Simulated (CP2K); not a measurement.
**BSiH4SF (SMILES FB([SiH3])S) at GFN0-xTB**

What is the energy difference between two shapes of BSiH4SF at GFN0-xTB? 

Program for the calculation: CP2K 2026.2.

3 further runs of the same task are left out: 2 that didn't finish, 1 set aside as unsound or not needed.

## (1) Starting point

The species is BSiH4SF (8 atoms), meant as a singlet with charge 0. As SMILES, `FB([SiH3])S`. The coordinates come from a GFN2-xTB relaxation. This is one conformer, not always the lowest.

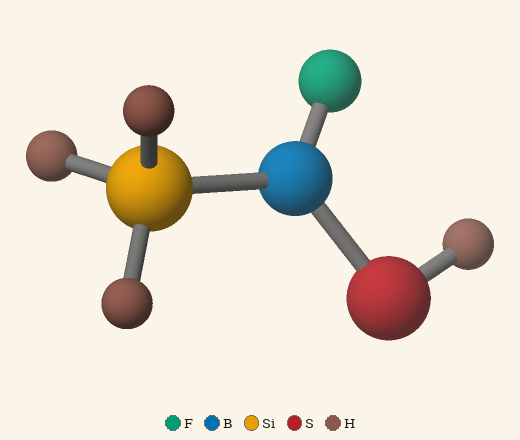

The structure, seen from a chosen angle (fluorine teal, boron blue, silicon amber, sulfur red, hydrogen brown).

## (2) Energy and forces at GFN0-xTB

The input, run.inp:

```
&GLOBAL
    PROJECT_NAME run
    RUN_TYPE ENERGY_FORCE
    PRINT_LEVEL MEDIUM
&END GLOBAL

&FORCE_EVAL
    METHOD Quickstep
    &DFT
        &QS
            METHOD XTB
            EPS_DEFAULT 1.0E-10
            &XTB
                GFN_TYPE 0
                CHECK_ATOMIC_CHARGES F
            &END XTB
        &END QS
        &POISSON
            PERIODIC NONE
            POISSON_SOLVER ANALYTIC
        &END POISSON
        &SCF
            SCF_GUESS ATOMIC
            EPS_SCF 1.0E-06
            MAX_SCF 150
            ADDED_MOS 8
            &DIAGONALIZATION
                ALGORITHM STANDARD
            &END DIAGONALIZATION
            &MIXING
                METHOD DIRECT_P_MIXING
                ALPHA 0.4
            &END MIXING
            &SMEAR ON
                METHOD FERMI_DIRAC
                ELECTRONIC_TEMPERATURE [K] 300
            &END SMEAR
        &END SCF
        &PRINT
            &MOMENTS
                PERIODIC F
                REFERENCE COM
                MAX_MOMENT 1
            &END MOMENTS
            &MO ON
                ENERGIES T
                OCCUPATION_NUMBERS T
                NDIGITS 6
                &EACH
                    QS_SCF 0
                &END EACH
                ADD_LAST NUMERIC
            &END MO
            &HIRSHFELD OFF
            &END HIRSHFELD
        &END PRINT
    &END DFT
    &SUBSYS
        &CELL
            ABC 15.4 16.9 15.3
            PERIODIC NONE
        &END CELL
        &COORD
            F     -0.377490    -0.889140     1.647020
            B     -0.285400    -0.567370     0.359740
            Si     0.585060     1.115600    -0.224280
            S     -0.994950    -1.758850    -0.779780
            H      0.588270     1.264580    -1.681670
            H     -0.088620     2.295070     0.331070
            H      1.982390     1.179880     0.218880
            H     -1.409250    -2.639780     0.129010
        &END COORD
        &TOPOLOGY
            &CENTER_COORDINATES
            &END CENTER_COORDINATES
        &END TOPOLOGY
    &END SUBSYS
    &PRINT
        &FORCES ON
        &END FORCES
    &END PRINT
&END FORCE_EVAL
```

Run with:

```
OMP_NUM_THREADS=1 cp2k.psmp run.inp > run.out
```

Standard output:

```text
CP2K| version string:                                       CP2K version 2026.2
[...]
 GLOBAL| Method name                                                        CP2K
[...]
 GLOBAL| Run type                                                   ENERGY_FORCE
[...]
                             - Atoms:                                          8
[...]
                             - Spherical basis functions:                     34
[...]
 Number of electrons:                                                         24
[...]
  Fermi energy:                                                -0.29883345847331
[...]
 TB_DIPOLE| Moment [Debye]         -0.38887040      -0.77213179       0.62187484
 TB_DIPOLE| Derivative [a.u.]       0.00000000       0.00000000       0.00000000
[...]
 ENERGY| Total FORCE_EVAL ( QS ) energy [hartree]            -12.516191728112906
 FORCES| Atomic forces [hartree/bohr]
 FORCES|   Atom     x               y               z               |f|
 FORCES|      1 -2.31299391E-04 -3.96940651E-03  3.06265979E-02   3.08836233E-02
 FORCES|      2 -4.87768950E-04  2.73364254E-03 -3.19048387E-02   3.20254501E-02
 FORCES|      3 -4.04642489E-03 -7.78208515E-03  2.15790345E-03   9.03277095E-03
 FORCES|      4  3.42171872E-03  6.32798661E-03  3.73440823E-04   7.20354299E-03
 FORCES|      5  3.48071557E-04  6.24022085E-04  1.40987334E-03   1.58060122E-03
 FORCES|      6  2.19732313E-03 -1.17051113E-03 -1.40219773E-03   2.85735607E-03
 FORCES|      7 -2.21842029E-03  1.28324038E-03 -1.08947322E-03   2.78478839E-03
 FORCES|      8  1.01680012E-03  1.95311118E-03 -1.71305827E-04   2.20859038E-03
 FORCES| Sum    -3.40439482E-17  9.84455573E-17 -1.91632734E-17
 FORCES| Total atomic force                                       1.05913876E-16
[...]
```

It took 0.47 s on 1 thread of Arm Neoverse N1, shared host; peak memory 0.14 GiB.

## (3) The distorted shape

The input, qs.inp:

```
&GLOBAL
  PROJECT qs
  RUN_TYPE ENERGY_FORCE
  PRINT_LEVEL MEDIUM
&END GLOBAL

&FORCE_EVAL
  METHOD QUICKSTEP
  &DFT
    &QS
      METHOD XTB
      EPS_DEFAULT 1.0E-10
      &XTB
        GFN_TYPE 0
        CHECK_ATOMIC_CHARGES F
      &END XTB
    &END QS
    &POISSON
      PERIODIC NONE
      POISSON_SOLVER ANALYTIC
    &END POISSON
    &SCF
      SCF_GUESS ATOMIC
      EPS_SCF 1.0E-06
      MAX_SCF 150
      ADDED_MOS 8
      &DIAGONALIZATION
        ALGORITHM STANDARD
      &END DIAGONALIZATION
      &MIXING
        METHOD DIRECT_P_MIXING
        ALPHA 0.4
      &END MIXING
      &SMEAR ON
        METHOD FERMI_DIRAC
        ELECTRONIC_TEMPERATURE [K] 300
      &END SMEAR
    &END SCF
    &PRINT
      &MOMENTS
        PERIODIC F
        REFERENCE COM
        MAX_MOMENT 1
      &END MOMENTS
      &MO ON
        ENERGIES T
        OCCUPATION_NUMBERS T
        NDIGITS 6
        &EACH
          QS_SCF 0
        &END EACH
        ADD_LAST NUMERIC
      &END MO
      &HIRSHFELD OFF
      &END HIRSHFELD
    &END PRINT
  &END DFT
  &SUBSYS
    &CELL
      ABC 15.4 16.9 15.3
      PERIODIC NONE
    &END CELL
    &COORD
      F     -0.345644    -0.911320     1.642504
      B     -0.253022    -0.556153     0.382386
      Si     0.592057     1.086995    -0.260526
      S     -1.004633    -1.793113    -0.779737
      H      0.574790     1.247207    -1.677270
      H     -0.098660     2.276023     0.316336
      H      2.008864     1.143966     0.228001
      H     -1.388381    -2.632225     0.122183
    &END COORD
    &TOPOLOGY
      &CENTER_COORDINATES
      &END CENTER_COORDINATES
    &END TOPOLOGY
  &END SUBSYS
  &PRINT
    &FORCES ON
    &END FORCES
  &END PRINT
&END FORCE_EVAL
```

Run with:

```
OMP_NUM_THREADS=1 cp2k.psmp -i qs.inp -o qs.out
```

Standard output:

```text
CP2K| version string:                                       CP2K version 2026.2
[...]
 GLOBAL| Method name                                                        CP2K
[...]
 GLOBAL| Run type                                                   ENERGY_FORCE
[...]
                             - Atoms:                                          8
[...]
                             - Spherical basis functions:                     34
[...]
 Number of electrons:                                                         24
[...]
  Fermi energy:                                                -0.30228812493872
[...]
 TB_DIPOLE| Moment [Debye]         -0.14267957      -0.38565123       0.87094331
 TB_DIPOLE| Derivative [a.u.]       0.00000000       0.00000000       0.00000000
[...]
 ENERGY| Total FORCE_EVAL ( QS ) energy [hartree]            -12.511756980167013
 FORCES| Atomic forces [hartree/bohr]
 FORCES|   Atom     x               y               z               |f|
 FORCES|      1 -5.86895720E-04 -6.75663444E-03  4.03051676E-02   4.08717884E-02
 FORCES|      2 -6.85282576E-03 -6.42749377E-03 -4.76135155E-02   4.85316469E-02
 FORCES|      3  1.82257280E-03  1.68490946E-04  1.81367444E-02   1.82288688E-02
 FORCES|      4  1.32644213E-02  2.57654837E-02 -6.86580292E-03   2.97816096E-02
 FORCES|      5  1.17180511E-03  1.22107783E-03 -9.68741621E-03   9.83413397E-03
 FORCES|      6  5.27166624E-03 -5.06961191E-03 -3.17362917E-03   7.97266280E-03
 FORCES|      7 -9.35886715E-03  1.77043861E-03 -4.57837383E-03   1.05680819E-02
 FORCES|      8 -4.73187679E-03 -1.06717509E-02  1.34768257E-02   1.78297997E-02
 FORCES| Sum    -3.20923843E-17 -6.07153217E-17 -1.28369537E-16
 FORCES| Total atomic force                                       1.45585059E-16
[...]
```

Wall time 0.46 s (1 thread of Arm Neoverse N1, shared host); peak memory 0.14 GiB.

## (4) Summary of results

At GFN0-xTB:

```
                                                  quantity         value
                                 first shape: total energy  -12.51619 Eh
    first shape: dipole moment (from atomic charges alone)        1.06 D
                                  first shape: HOMO energy     -10.39 eV
                                  first shape: LUMO energy      -7.24 eV
                                first shape: HOMO–LUMO gap       3.16 eV
                            first shape: dispersion energy  -5.67 kJ/mol
                     first shape: largest force on an atom    1.647 eV/Å
                             distorted shape: total energy  -12.51176 Eh
distorted shape: dipole moment (from atomic charges alone)        0.96 D
                              distorted shape: HOMO energy     -10.44 eV
                              distorted shape: LUMO energy      -7.33 eV
                            distorted shape: HOMO–LUMO gap       3.11 eV
                        distorted shape: dispersion energy  -5.66 kJ/mol
                 distorted shape: largest force on an atom    2.496 eV/Å
                    energy change with the atoms displaced      0.121 eV
```

With the atoms displaced the energy rises by 0.12 eV (2.8 kcal/mol). The first shape isn't relaxed at this level, so the change isn't measured from a minimum. The largest force (first shape) is 1.65 eV/Å: the shape isn't a stationary point for this species at this level. The dipole (first shape) comes from point charges on the atoms alone, without atomic dipoles, so it is partial. The dipole (distorted shape) comes from point charges on the atoms alone, without atomic dipoles, so it is partial.
